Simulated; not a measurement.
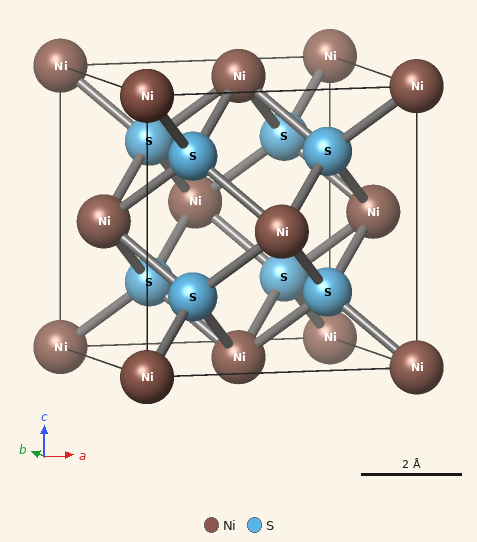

Figure 1. The structure as given in the input (ball-and-stick view of the cell 4 times as large as that of the calculation, set on its symmetry axes, seen slightly off an axis). An atom can appear more than once, as a periodic image. Near neighbours in the periodic cell (some may lie outside the picture): Ni has 8 S at 2.46 Å; S has 4 Ni at 2.46 Å.

# NiS$_{2}$: single-point calculation

System: NiS$_{2}$ (3 atoms in the cell).
Method: DFT, PBE, plane waves, PAW, no spin polarisation.

The structure was built on a prototype by a generator. The geometry comes from this level: r2SCAN. It belongs to a series of runs on one base structure; here: scf.occupations = fermi_dirac 0.001.

Input
```yaml
crystal:
  lattice:
    - [0.0, 2.8396653299, 2.8396653299]
    - [2.8396653299, 0.0, 2.8396653299]
    - [2.8396653299, 2.8396653299, 0.0]
  atoms:
    - { symbol: Ni, position: [0.0, 0.0, 0.0] }
    - { symbol: S, position: [0.25, 0.25, 0.25] }
    - { symbol: S, position: [0.75, 0.75, 0.75] }
kpoints:
  mp_grid: { grid: [6, 6, 6] }
hamiltonian:
  xc: pbe
scf:
  occupations: { method: fermi_dirac, width: 0.001 }
  n_extra_bands: 4
output:
  forces: true
  stress: true
  eigenvalues: true
```

Hardware: 4 threads of Arm Neoverse V1, 24 GiB of memory available, shared host.

Run as:
```bash
dft run input.yaml --threads 4 --pin off --max-ram 3686MiB --backend cpu --events-out ev --progress --plain --runs-dir out
```

Log
```
scf.n_extra_bands = 4 over 15 filled bands (N_el = 30.0): the run solves 19 bands
Engine: dft, aarch64-unknown-linux-gnu
Pseudopotentials: kind: paw
Pseudopotential: Ni, paw, valence charge 18, recommended cutoff 420 eV (normal), Ni.paw
Pseudopotential: S, paw, valence charge 6, recommended cutoff 420 eV (normal), S.paw
Functional definition: PBE
  parameter kappa = 0.804
  parameter beta = 0.06672455060314922
  exchange = pbe_x(kappa = kappa, mu = beta*pi^2/3)
  correlation = pbe_c(beta = beta)
Crystal: 3 atoms, lattice volume = 45.796 Å³
Basis set: ecut = 420 eV, 893 PW (Γ), exchange–correlation on 54×54×54 points (8 copies of the dense FFT grid, shifted against one another)
Bands: 19, of which v1, the nominal top of the filled ones, is band 15 counted from 1 (14 counted from 0)
Symmetry: 48 space group operations
Space group: Fm-3m (ITA 225), of the structure as read, at distance tolerance 3.6e-5 Å
k-points: 16 of 216
Non-local potential: Ni, projectors of the file, l = 0: 3, l = 1: 2, l = 2: 3, l = 3: 1
Non-local potential: S, projectors of the file, l = 0: 2, l = 1: 2, l = 2: 2
PAW form: soft (Blöchl's): semilocal exchange-correlation on the pseudo side does not see the compensation charge
PAW one-centre angular grid: Ni, 590 points (default); XC on 64 Gauss nodes
PAW one-centre angular grid: S, 110 points (default); XC on 64 Gauss nodes
Initial density: superposition of atomic densities (neutral atoms: chi_scale 0, normalization atom), corrected by the library's trained network
Initial wavefunctions: pseudopotential atomic-orbital guess
Functional: x = pbe(κ = 0.804, μ = 0.2195149727645171), c = pbe(β = 0.06672455060314922)
SCF iter   1: F=—  HF=-7643.226595 eV  |F-HF|=—  |Δ(HF+E_count)|=         —  Δρ=1.77e-2  dr2=1.42e-1  ethr=1.77e-3  ⟨swp⟩=5.6  Hψ=1452  notcnv=0
preconditioner: auto → LDOS  [insulator: Δε(μ)=0.016 eV  Ē_g=8.299 eV  σ=0.001 eV  W_gap=0.87  n_scr=14 (ndim 8)  ℏωp=25.7 eV  f_vac=0.020  D(μ)=24.31/eV (n_scr^D=724)  ε∞_Penn≈10.6  β→1.0]
SCF iter   2: F=—  HF=-7643.221853 eV  |F-HF|=—  |Δ(HF+E_count)|=   4.74e-3  Δρ=1.58e-2  dr2=1.04e-1  ethr=4.74e-4  ⟨swp⟩=1.5  Hψ=444  notcnv=0  defer=1
SCF iter   3: F=—  HF=-7643.217452 eV  |F-HF|=—  |Δ(HF+E_count)|=   4.40e-3  Δρ=5.63e-3  dr2=1.42e-2  ethr=3.47e-4  ⟨swp⟩=1.8  Hψ=327  notcnv=0  defer=2
SCF iter   4: F=—  HF=-7643.218099 eV  |F-HF|=—  |Δ(HF+E_count)|=   6.47e-4  Δρ=6.66e-3  dr2=1.76e-2  ethr=4.75e-5  ⟨swp⟩=1.9  Hψ=348  notcnv=0  defer=3
SCF iter   5: F=—  HF=-7643.218165 eV  |F-HF|=—  |Δ(HF+E_count)|=   6.68e-5  Δρ=1.39e-3  dr2=7.40e-4  ethr=4.75e-5  ⟨swp⟩=2.0  Hψ=344  notcnv=0  defer=3
SCF iter   6: F=—  HF=-7643.218210 eV  |F-HF|=—  |Δ(HF+E_count)|=   4.47e-5  Δρ=1.22e-3  dr2=5.83e-4  ethr=2.47e-6  ⟨swp⟩=2.0  Hψ=331  notcnv=0  defer=3
SCF iter   7: F=—  HF=-7643.218324 eV  |F-HF|=—  |Δ(HF+E_count)|=   1.14e-4  Δρ=9.64e-4  dr2=3.56e-4  ethr=1.94e-6  ⟨swp⟩=2.4  Hψ=404  notcnv=0  defer=3
SCF iter   8: F=—  HF=-7643.218330 eV  |F-HF|=—  |Δ(HF+E_count)|=   5.65e-6  Δρ=6.93e-4  dr2=1.79e-4  ethr=1.19e-6  ⟨swp⟩=2.0  Hψ=328  notcnv=0  defer=3
SCF iter   9: F=—  HF=-7643.218324 eV  |F-HF|=—  |Δ(HF+E_count)|=   6.12e-6  Δρ=2.36e-4  dr2=2.10e-5  ethr=5.97e-7  ⟨swp⟩=1.9  Hψ=348  notcnv=0  defer=3
SCF iter  10: F=—  HF=-7643.218329 eV  |F-HF|=—  |Δ(HF+E_count)|=   5.56e-6  Δρ=3.46e-6  dr2=3.81e-9  ethr=3.33e-10  ⟨swp⟩=4.6  Hψ=1333  notcnv=0
SCF iter  11: F=-7643.218329 eV  HF=-7643.218329 eV  |F-HF|=2.21e-9  |Δ(HF+E_count)|=   1.22e-9  Δρ=2.48e-6  dr2=2.39e-9  ethr=1.27e-11  ⟨swp⟩=1.2  Hψ=850  notcnv=0
SCF 1 converged in 11 iterations: F = -7643.218329 eV  dr2 = 2.39e-9
  greatest PAW one-centre occupation: 1.001 electrons in one spin orbital (limit 2), on the Ni atom at site 0 (counted from 0), in its partial waves of l = 1
```

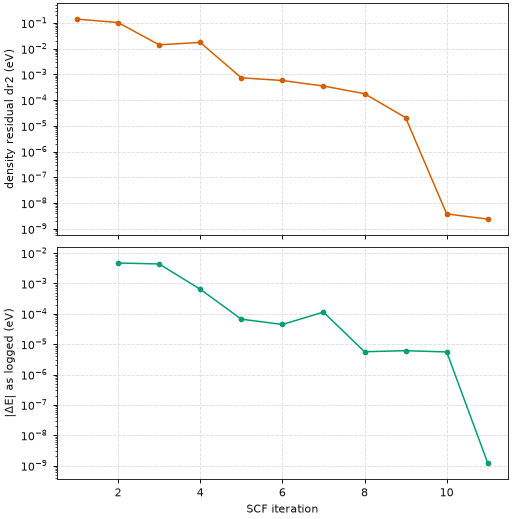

Figure 2. Convergence of the self-consistent field: density residual dr2 and size of the energy change against the SCF iteration. The residual falls almost steadily, with no more than small rises.

```
SCF converged after 11 iterations
Free energy (F): -7643.218329 eV
Harris-Foulkes:  -7643.218329 eV  (|F-HF|=2.21e-9)
Internal energy: -7643.218212 eV  (E = F + TS)
E sigma→0 (E₀):  -7643.218271 eV
Entropy (-TS):   -0.000117 eV (-0.039 meV/atom)
Fermi energy:    10.867623 eV
--- Per-component energies (eV) ---
  E_band       = -380.637314
  E_kinetic    = 491.862064
  E_local      = -5018.245408  (includes V_loc(G=0)·N_el)
  E_nonlocal   = 699.366287
  E_hartree    = 2134.751916
  E_xc         = -277.064298
  E_vxc        = -281.755407  (∫ρ·V_xc dr)
  E_paw        = -2833.550899  (= ΣΔE_a)
  E_vpaw       = -541.364872  (= ΣTr[D̂ρ^β])
  E_aug_tail   = 0.000490  (compensation charges beyond the density's cutoff)
  E_ewald      = -2840.338365
  E_smearing   = -0.000117  (= −TS)
  E_closure    = 0.000000  (closes the sum)
  Σ components = -7643.218329   (vs F -7643.218329, Δ=0.00e0)
--- Forces (eV/Å), atoms counted from 1 ---
  atom   1  Ni     0.00000000     0.00000000     0.00000000
  atom   2  S     -0.00000000    -0.00000000    -0.00000000
  atom   3  S     -0.00000000    -0.00000000     0.00000000
  max |Σ_I F_I| component: 4.63e-17 eV/Å
--- Stress (GPa, compression-positive) ---
        1.159311       0.000000       0.000000
       -0.000000       1.159311      -0.000000
       -0.000000       0.000000       1.159311
  P = ⅓ Tr σ = 1.1593 GPa (11.593 kbar)
--- Band table (eV; the first three rows and the last of 16) ---
  k-point 0: bands = ["-92.8179", "-53.2249", "-53.2249", "-53.2249", "-5.3892", "0.1824", "5.1950", "5.1950", "5.1950", "8.5109", "8.5109", "10.1579", "10.1579", "10.1579", "10.7307", "10.7307", "10.7307", "14.5591", "14.5591"]
  k-point 1: bands = ["-92.8179", "-53.2250", "-53.2249", "-53.2249", "-5.1057", "-0.4164", "5.3358", "5.3358", "5.7957", "8.2424", "8.2424", "8.7970", "9.6409", "9.6409", "10.5952", "10.8232", "10.8232", "15.0693", "15.3268"]
  k-point 2: bands = ["-92.8179", "-53.2253", "-53.2250", "-53.2250", "-4.2966", "-1.6864", "5.7174", "5.7174", "6.6607", "7.5171", "7.6418", "7.6418", "8.9166", "8.9166", "9.8785", "10.8688", "10.8688", "16.1642", "17.2037"]
  k-point 15: bands = ["-92.8179", "-53.2253", "-53.2252", "-53.2251", "-3.0699", "-2.2967", "3.0747", "4.1810", "5.9207", "7.5106", "7.9349", "8.7329", "8.9246", "9.5451", "10.7709", "11.9471", "12.8037", "14.2505", "17.5966"]
```

Key numbers

- outcome: converged
- space group (tolerance 0.01 Å): Fm-3m (225)
- electrons treated: 30
- free energy: −7643.2183 eV
- Fermi energy: 10.868 eV
- band gap: none (metallic)
- pressure: 1.16 GPa
- largest force (length of the vector): under 0.001 eV/Å
- wall time: 0.62 s (CPU time 1.7 s)
- peak memory: 0.31 GiB

Remarks

Settings chosen away from the usual ones: scf.occupations = fermi_dirac 0.001. The run has no spin polarisation, so a magnetic state may lie lower.
